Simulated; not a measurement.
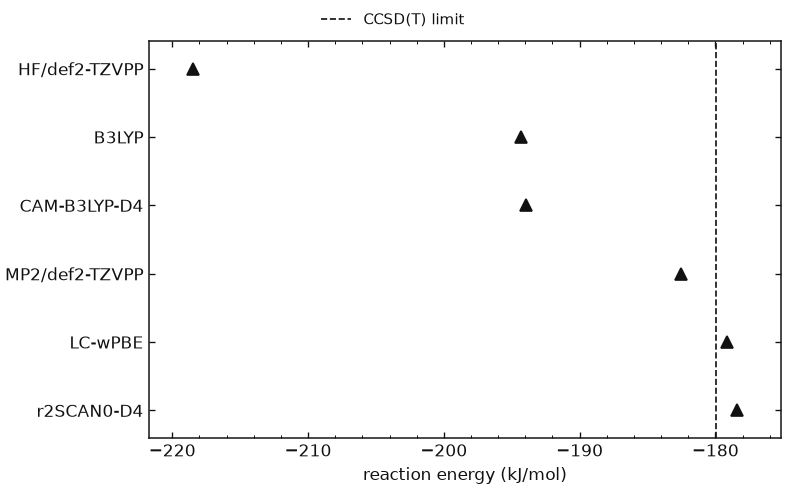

Electronic reaction energy of BSi₂H₆Cl (B[SiH2][SiH2]Cl) + CH₅N (CN) → CH₆BN (BNC) + Si₂H₅Cl ([SiH3][SiH2]Cl) (SMILES in brackets) at several levels (functionals in def2-TZVPP unless a basis is named), isolated molecules at PBE0-D4 triple-zeta geometries, minima by their frequencies, no zero-point or thermal terms. The line is frozen-core CCSD(T) at the basis limit (MP2 extrapolated from triple and quadruple zeta, plus CCSD(T) less MP2 in a smaller set). No dispersion term is added to B3LYP and LC-wPBE. The distance of MP2/def2-TZVPP to the limit includes basis error.

### Which level comes closest to the line (CCSD(T) limit), and which misses most?

Closest LC-wPBE (−179.2 kJ/mol), against −179.9 kJ/mol; farthest HF/def2-TZVPP (−218.5 kJ/mol).

### Give the values.

```
         level  kJ/mol  less CCSD(T) limit
 HF/def2-TZVPP  −218.5               −38.6
         B3LYP  −194.3               −14.4
  CAM-B3LYP-D4  −194.0               −14.1
MP2/def2-TZVPP  −182.5                −2.6
       LC-wPBE  −179.2                 0.8
    r2SCAN0-D4  −178.4                 1.5
 CCSD(T) limit  −179.9                 0.0
```

Note: one conformer of each flexible molecule.
